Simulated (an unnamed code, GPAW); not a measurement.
# Ballistic transport through an Ir chain with a Sn atom bridging one bond, from relaxation to T(E), part 2 of 4

Aim: the conductance of an Ir chain with a Sn atom bridging one bond after relaxation, and whether geometry, basis or functional moves it most.

GPAW 26.7.0 and the unnamed code; unnamed-code plane waves; relaxation of the junction with the lead ends held; PAW set soft_1 (the session's first sound run).

So far. Step 2 (Relaxation): The relaxation lowered the energy of the cell by 0.673 eV.

## Step 3: Plane waves, PBE

A plane-wave run comes first: its basis does not favour the atoms, so it serves as the reference for the orbital bases.

This step: unnamed-code plane waves; Landauer transmission by layers, zero bias; PAW set soft_1 (unnamed code).

Contents of input.yaml:

```yaml
crystal:
  lattice:
    - [9.0, 0.0, 0.0]
    - [0.0, 9.0, 0.0]
    - [0.0, 0.0, 37.0]
  atoms:
    - { symbol: Ir, position: [0.5, 0.5, 0.0310810811] }
    - { symbol: Ir, position: [0.5, 0.5, 0.0932432432] }
    - { symbol: Ir, position: [0.5, 0.5, 0.1554054054] }
    - { symbol: Ir, position: [0.5, 0.5, 0.2175675676] }
    - { symbol: Ir, position: [0.5, 0.5, 0.2797297297] }
    - { symbol: Ir, position: [0.5, 0.5, 0.3418918919] }
    - { symbol: Ir, position: [0.5586584281, 0.5585540622, 0.402419335] }
    - { symbol: Ir, position: [0.5088349854, 0.5090281893, 0.4650260082] }
    - { symbol: Sn, position: [0.6845746837, 0.6837639384, 0.4999995755] }
    - { symbol: Ir, position: [0.5088859304, 0.5090047813, 0.5349306801] }
    - { symbol: Ir, position: [0.558476607, 0.5583927582, 0.5975728992] }
    - { symbol: Ir, position: [0.5, 0.5, 0.6581081081] }
    - { symbol: Ir, position: [0.5, 0.5, 0.7202702703] }
    - { symbol: Ir, position: [0.5, 0.5, 0.7824324324] }
    - { symbol: Ir, position: [0.5, 0.5, 0.8445945946] }
    - { symbol: Ir, position: [0.5, 0.5, 0.9067567568] }
    - { symbol: Ir, position: [0.5, 0.5, 0.9689189189] }
kpoints:
  mp_grid: { grid: [1, 1, 2] }
hamiltonian:
  xc: pbe
  pseudopotentials: { kind: paw, paw: { folder: soft_1 } }
scf:
  occupations: { method: fermi_dirac, width: 0.1 }
output:
  transmission:
    leads: [[0, 1]]
    e_range: [-2, 2]
    de: 0.025
    kmesh: [1, 1]
    reduced_basis: true
  write_potential: true
  write_density: true
  volumetric_format: npy
  elf: true
```

The run is started by

```
$ dft run input.yaml --threads 4 --pin off --max-ram 8192MiB --backend cpu --events-out ev --progress --plain --runs-dir out
```

Numbers of over 12 decimals in the logs are rounded to 6 here.

What it wrote:

```text
[...]
Crystal: 17 atoms, lattice volume = 2997.000 Å³
Basis set: ecut = 420 eV, 58559 PW (Γ)
Bands: 172, of which v1, the nominal top of the filled ones, is band 143 counted from 1 (142 counted from 0)
Symmetry: 1 space group operations
[...]
k-points: 2
[...]
SCF iter   1: F=—  HF=-196958.855030 eV  |F-HF|=—  |Δ(HF+E_count)|=         —  Δρ=2.20e-2  dr2=1.78e1  ethr=3.10e-3  ⟨swp⟩=7.5  Hψ=1383  notcnv=0  defer=1
[...]
SCF iter  12: F=-196954.904981 eV  HF=-196954.904981 eV  |F-HF|=4.30e-8  |Δ(HF+E_count)|=   3.40e-8  Δρ=9.31e-7  dr2=5.37e-8  ethr=3.50e-11  ⟨swp⟩=12.5  Hψ=913  notcnv=0
SCF 1 converged in 12 iterations: F = -196954.904981 eV  dr2 = 5.37e-8
[...]
transmission: 46 of 276 steps passed
transmission: 92 of 276 steps passed
[...]
transmission: 276 of 276 steps passed
WARN: The output density's exchange-correlation potential varies sharply where the density is thin. Do not read a vacuum level from v_tot or v_xc, or from such a field of the output density. On a cell that repeats whose density bears no net charge and no dipole along the vacuum's axis use v_es (v_loc + v_h of the components); under efield.dipole_correction with no amplitude use v_es + v_field, which holds any externa [...]
SCF converged after 12 iterations
Free energy (F): -196954.904981 eV
[...]
Internal energy: -196953.354531 eV  (E = F + TS)
E sigma→0 (E₀):  -196954.129756 eV
Entropy (-TS):   -1.550450 eV (-91.203 meV/atom)
Fermi energy:    -3.156815 eV
[...]
--- Band table (eV) ---
  k-point 0: bands = [... 139 lower, -3.3282, -3.1858, -3.1802, -3.1703, -3.1306, -3.1199, -3.0804, -3.0090, ... 25 higher]
  k-point 1: bands = [... 139 lower, -3.2713, -3.2195, -3.2162, -3.2110, -3.2059, -3.1148, -3.1119, -3.1071, ... 25 higher]
--- Transmission ---
  basis      : 717 plane waves across, 46 finite elements along
  points     : 1, standing for a mesh of 1 x 1
  filling    : by the input's occupations and mesh, since the crystals that have channels conduct as metals do. If one of these is a semiconductor, that mesh has misplaced its level
  energies   : 161 from -2.000000 to 2.000000 eV about the Fermi level, 0.025000 eV apart; the leads are filled to 0.000000 eV, and channels, transmission and decay are at 0.000000 eV
  crystal 0  : Ir1, at the sites [0, 1], period 2.3000 Å, over 27.60 Å; its Hamiltonian steps by up to 11.8 meV
    offset         : up to 0.0000 Å between an atom of the period and one for which it stands
    filled         : 5.8 meV over the level at which it is neutral
    channels       : 6.000000e0 a spin
    conductance    : 5.5486e14 S/m² at 300 K; may be off by some 0.0 % by where its bands' edges are placed, 0.6 % from the distance to neutral
  junction   : crystal 0 to crystal 0, 0.70 to 35.40 Å
    transmission   : 3.278984e0 a spin
    error estimate : 1.275042e-3 a spin from the reduction of the transverse basis, at the most 4.493099e-3 at -0.975000 eV
    conductance    : 3.0528e14 S/m² at 300 K (3.0458e14 on every other energy)
    error estimate : 0.2 % from the energy spacing and 0.0 % from band edges of the leads and from resonances (wavevectors taken as independent; lower de), 0.1 % from the reduction of the transverse basis, 2.6 % from the steps of its leads' Hamiltonians or their offsets (lay more layers), 0.6 % from the distance to neutral
    resistance     : 1.4735e-3 Ω µm² beyond half of each lead's own
```

Elapsed: 1.8 min, on 4 threads of AMD EPYC 9R14 (Zen 4), shared host; peak memory 4.8 GiB.

The column dr2 measures how far the density is from self-consistency, as an energy; F and HF (Harris–Foulkes) agree once it is small.

Numbers from this step:

- lead level: 0 eV from the Fermi level
- transmission at the Fermi level (one spin): 3.279
- open channels of the lead at the Fermi level (one spin): 6
- step of the potential along the lead: 11.8 meV
- offset of the lead: 0 Å
- filling of the lead less its bulk value, in size: 5.8 meV
- conductance: 3.191 G₀

One spin. Table of transmission, zone mean by energy, zero at the Fermi level:

| energy (eV) | transmission, zone mean |
| --- | --- |
| -2.000 | 2.25 |
| -1.825 | 3.33 |
| -1.800 | 3.31 |
| -1.600 | 2.81 |
| -1.400 | 2.73 |
| -1.200 | 3.62 |
| -1.150 | 3.68 |
| -1.000 | 3.42 |
| -0.800 | 4.21 |
| -0.750 | 4.24 |
| -0.600 | 4.06 |
| -0.400 | 3.56 |
| -0.200 | 3.38 |
| 0.000 | 3.28 |
| 0.200 | 2.16 |
| 0.400 | 2.05 |
| 0.600 | 2.02 |
| 0.800 | 1.68 |
| 1.000 | 1.07 |
| 1.200 | 1.19 |
| 1.400 | 1.34 |
| 1.600 | 1.85 |
| 1.800 | 0.885 |
| 2.000 | 0.857 |

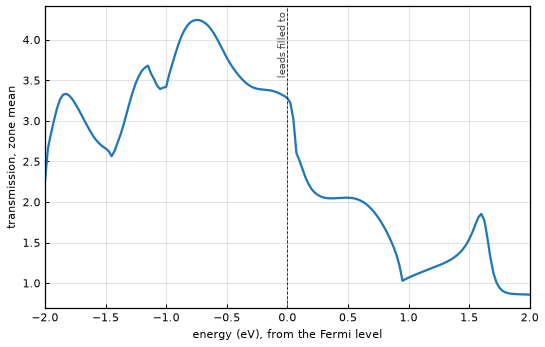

Transmission, zone mean, plotted against energy.

One spin. The open channels, zone mean by energy, zero at the Fermi level:

| energy (eV) | open channels, zone mean |
| --- | --- |
| -2.000 | 3 |
| -1.500 | 4 |
| -1.000 | 6 |
| -0.500 | 6 |
| 0.000 | 6 |
| 0.500 | 4 |
| 1.000 | 3 |
| 1.500 | 3 |
| 2.000 | 3 |

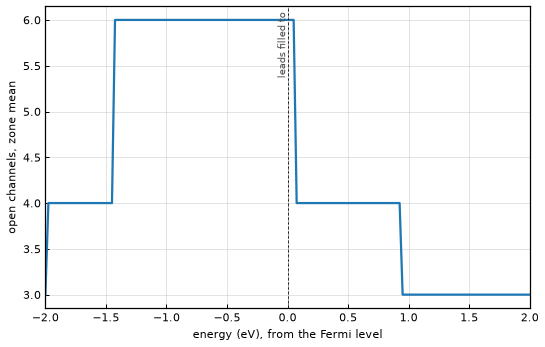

Open channels, zone mean against energy.

Crystal 0, spin -, k parallel (0, 0); distinct values, listed up to 1.5 1/Å. Table of Im kz of the slowest decaying states by energy, zero at the Fermi level:

| energy (eV) | decay 1 (Å⁻¹) | decay 2 (Å⁻¹) | decay 3 (Å⁻¹) | decay 4 (Å⁻¹) |
| --- | --- | --- | --- | --- |
| -2.0000 | 0.0275 | 0.549 | 0.550 | 1.33 |
| -1.7500 | 0.416 | 0.416 | 1.31 | 1.31 |
| -1.5000 | 0.187 | 0.188 | 1.28 | 1.28 |
| -1.2500 | 1.26 | 1.26 | 1.32 | 1.43 |
| -1.0000 | 1.23 | 1.23 | 1.29 | 1.40 |
| -0.7500 | 1.20 | 1.20 | 1.26 | 1.38 |
| -0.5000 | 1.18 | 1.18 | 1.24 | 1.36 |
| -0.2500 | 1.15 | 1.15 | 1.21 | 1.33 |
| 0.0000 | 1.12 | 1.12 | 1.18 | 1.31 |
| 0.2500 | 0.281 | 1.09 | 1.09 | 1.15 |
| 0.5000 | 0.412 | 0.412 | 1.06 | 1.06 |
| 0.7500 | 0.500 | 0.500 | 1.03 | 1.03 |
| 1.0000 | 0.0966 | 0.566 | 0.566 | 1.00 |
| 1.2500 | 0.215 | 0.620 | 0.620 | 0.968 |
| 1.5000 | 0.282 | 0.664 | 0.936 | 0.936 |
| 1.7500 | 0.332 | 0.702 | 0.702 | 0.903 |
| 2.0000 | 0.371 | 0.734 | 0.734 | 0.869 |

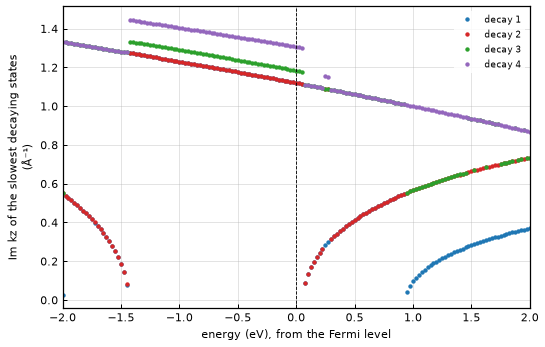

Im kz of the slowest decaying states against energy.

Crystal 0, spin -, k parallel (0, 0). Table of Re kz of states that move upwards by energy, zero at the Fermi level:

| energy (eV) | channel 1 (Å⁻¹) | channel 2 (Å⁻¹) | channel 3 (Å⁻¹) | channel 4 (Å⁻¹) | channel 5 (Å⁻¹) | channel 6 (Å⁻¹) |
| --- | --- | --- | --- | --- | --- | --- |
| -2.000 | -0.681 | -0.681 | 0.707 | - | - | - |
| -1.500 | -0.601 | -0.601 | 0.415 | 0.750 | - | - |
| -1.000 | -0.525 | -0.525 | 0.527 | 0.527 | 0.592 | 0.795 |
| -0.500 | -0.452 | -0.452 | 0.722 | 0.827 | 0.827 | 0.855 |
| 0.000 | -0.380 | -0.380 | 0.807 | 0.951 | 1.21 | 1.21 |
| 0.500 | -0.308 | -0.308 | 0.860 | 1.09 | - | - |
| 1.000 | -0.233 | -0.233 | 0.902 | - | - | - |
| 1.500 | -0.153 | -0.153 | 0.941 | - | - | - |
| 2.000 | -0.0507 | -0.0503 | 0.980 | - | - | - |

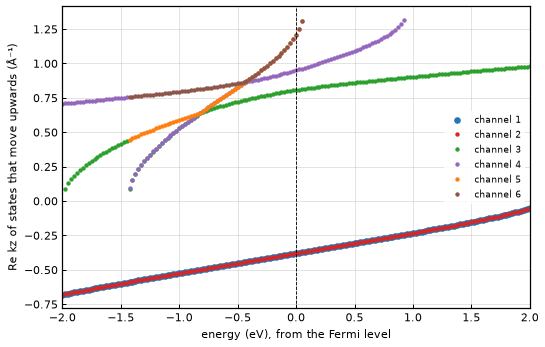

Re kz of states that move upwards, plotted against energy.

The electrostatic potential energy of an electron (with the applied field's), less the Fermi level, planar mean oscillates, so the rows of the table below give means over windows of 2.22 Å about each position, cut where the curve ends. Its first 14 maxima inside the range that stand out by 2 % of the span (Å: eV): 2.4: 5.26, 4.6: 5.27, 7.0: 5.25, 9.2: 5.24, 11.5: 5.18, 13.8: 4.99, 16.0: 4.84, 18.5: 3.41, 21.0: 4.84, 23.2: 5.00, 25.5: 5.18, 27.8: 5.24, 30.0: 5.25, 32.4: 5.27. Its first 14 minima: 1.2: 3.38, 3.4: 3.37, 5.8: 3.37, 8.0: 3.36, 10.4: 3.32, 12.7: 3.25, 14.9: 3.11, 17.5: 2.51, 19.5: 2.51, 22.1: 3.11, 24.3: 3.26, 26.6: 3.32, 29.0: 3.36, 31.2: 3.37.

Table of electrostatic potential energy of an electron (with the applied field's), less the Fermi level, planar mean by z; means over each step:

| z (Å) | electrostatic potential energy of an electron (with the applied field's), less the Fermi level, planar mean (eV) |
| --- | --- |
| 1.11 | 4.28 |
| 3.33 | 4.28 |
| 5.55 | 4.28 |
| 7.77 | 4.27 |
| 9.99 | 4.24 |
| 12.21 | 4.19 |
| 14.43 | 4.02 |
| 16.65 | 3.65 |
| 18.87 | 2.89 |
| 21.09 | 3.94 |
| 23.31 | 4.08 |
| 25.53 | 4.26 |
| 27.75 | 4.31 |
| 29.97 | 4.33 |
| 32.19 | 4.34 |
| 34.41 | 4.34 |
| 36.63 | 4.01 |

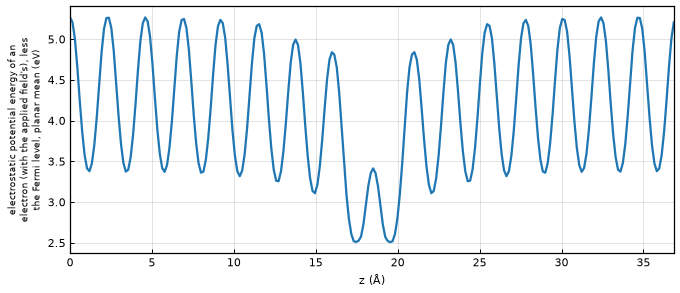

Electrostatic potential energy of an electron (with the applied field's), less the Fermi level, planar mean, plotted against z.

The valence density, planar mean oscillates, so the rows of the table below give means over windows of 2.22 Å about each position, cut where the curve ends. Its first 14 maxima inside the range that stand out by 2 % of the span (Å: e/Å³): 1.2: 0.180, 3.4: 0.180, 5.8: 0.180, 8.0: 0.179, 10.4: 0.181, 12.6: 0.179, 14.9: 0.179, 17.2: 0.188, 18.5: 0.173, 19.8: 0.187, 22.1: 0.179, 24.4: 0.179, 26.6: 0.181, 29.0: 0.179. Its first 14 minima: 2.4: 0.0282, 4.6: 0.0277, 7.0: 0.0280, 9.2: 0.0278, 11.5: 0.0281, 13.8: 0.0291, 16.0: 0.0270, 17.9: 0.105, 19.1: 0.105, 21.0: 0.0270, 23.2: 0.0291, 25.5: 0.0281, 27.8: 0.0278, 30.0: 0.0280.

Table of valence density, planar mean by z; means over each step:

| z (Å) | valence density, planar mean (e/Å³) |
| --- | --- |
| 1.11 | 0.0935 |
| 3.33 | 0.0934 |
| 5.55 | 0.0934 |
| 7.77 | 0.0932 |
| 9.99 | 0.0930 |
| 12.21 | 0.0929 |
| 14.43 | 0.0941 |
| 16.65 | 0.0971 |
| 18.87 | 0.144 |
| 21.09 | 0.0881 |
| 23.31 | 0.0930 |
| 25.53 | 0.0882 |
| 27.75 | 0.0882 |
| 29.97 | 0.0883 |
| 32.19 | 0.0888 |
| 34.41 | 0.0894 |
| 36.63 | 0.116 |

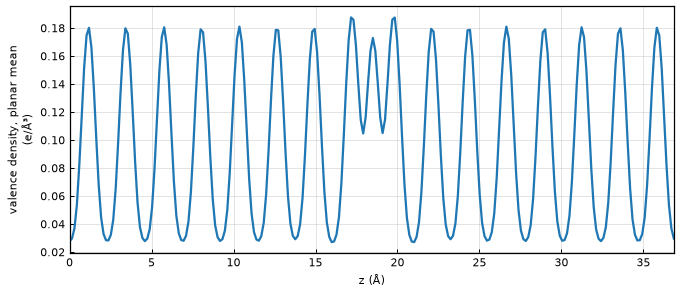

Valence density, planar mean, plotted against z.

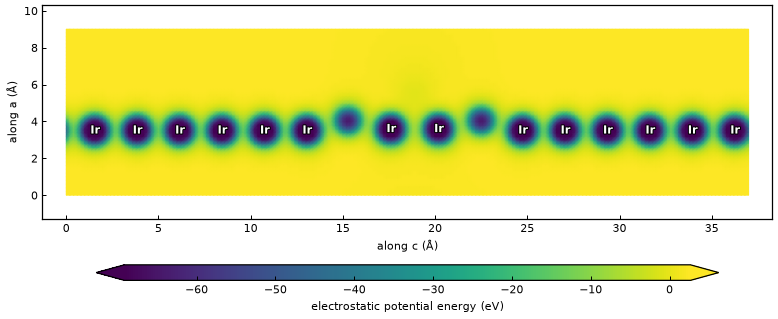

Electrostatic potential energy in the ca plane at fractional y = 0.500, with atoms of Ir within 0.2 Å of it. With pseudopotentials it is smooth inside the atoms' cores, unlike the true potential.

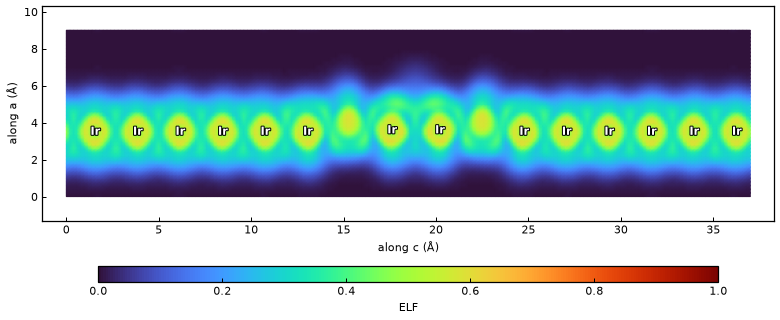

ELF in the ca plane at fractional y = 0.500, with atoms of Ir within 0.2 Å of it. It is the smooth field of the valence electrons, not physical close to the nuclei.

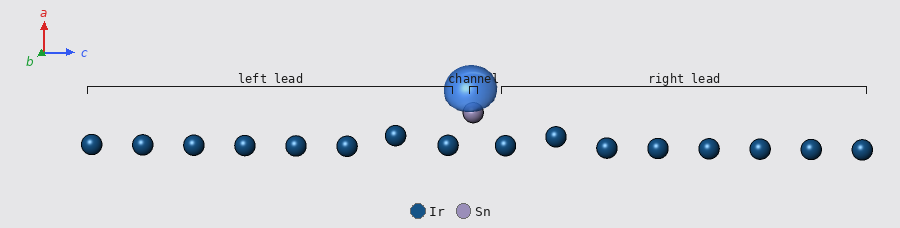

Surface of ELF = 0.83.

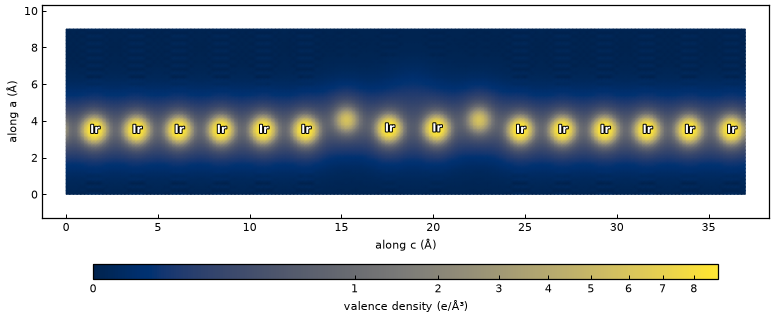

Valence density in the ca plane at fractional y = 0.500, with atoms of Ir within 0.2 Å of it. It is the smooth field of the valence electrons, not physical close to the nuclei. The colour scale is stretched toward low values.

T at the Fermi level is 3.28 of 6 open channels a spin, without spin-orbit coupling, which is large for these atoms.

[end of part 2 of 4]

[Logs are printed without paths, hosts, clocks, repeated set-up lines and the standing remarks that a program may print on its own settings, such as how far it seeks lower states.]

[Hosts, paths, dates, database ids (printed as entryN), source tags and the programs' standing remarks are cut or masked in the printed files.]
